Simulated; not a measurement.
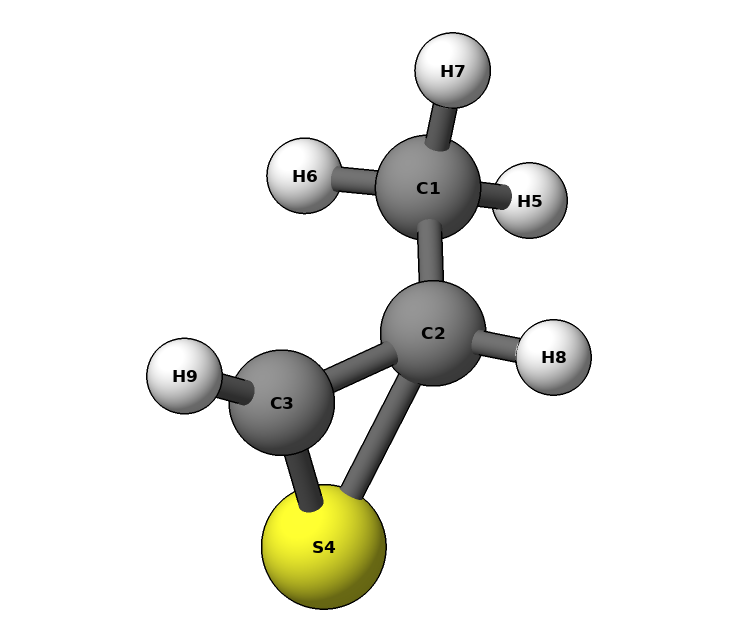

The questions are on Mulliken charges. The species has charge +1 and is a spin singlet. The computed structure is the end point of a PBE0-D4/def2-TZVP optimisation. No frequency run is at hand to confirm it as a minimum. Method: RKS PBE0-D4/def2-TZVP.

Give the Mulliken charges atom by atom.

```json
{"atom": "C1", "value (e)": "−0.35"}
{"atom": "C2", "value (e)": "−0.06"}
{"atom": "C3", "value (e)": "0.07"}
{"atom": "S4", "value (e)": "0.32"}
{"atom": "H5", "value (e)": "0.19"}
{"atom": "H6", "value (e)": "0.17"}
{"atom": "H7", "value (e)": "0.19"}
{"atom": "H8", "value (e)": "0.22"}
{"atom": "H9", "value (e)": "0.26"}
```

Mulliken values depend strongly on the basis set and can even reverse the polarity of a bond.

The PBE0-D4/def2-TZVP run behind this (9 atoms in its input) took 19 s on 2 threads of Intel Xeon 6975P-C. The host was shared, so the time is rough. The program was a development build.
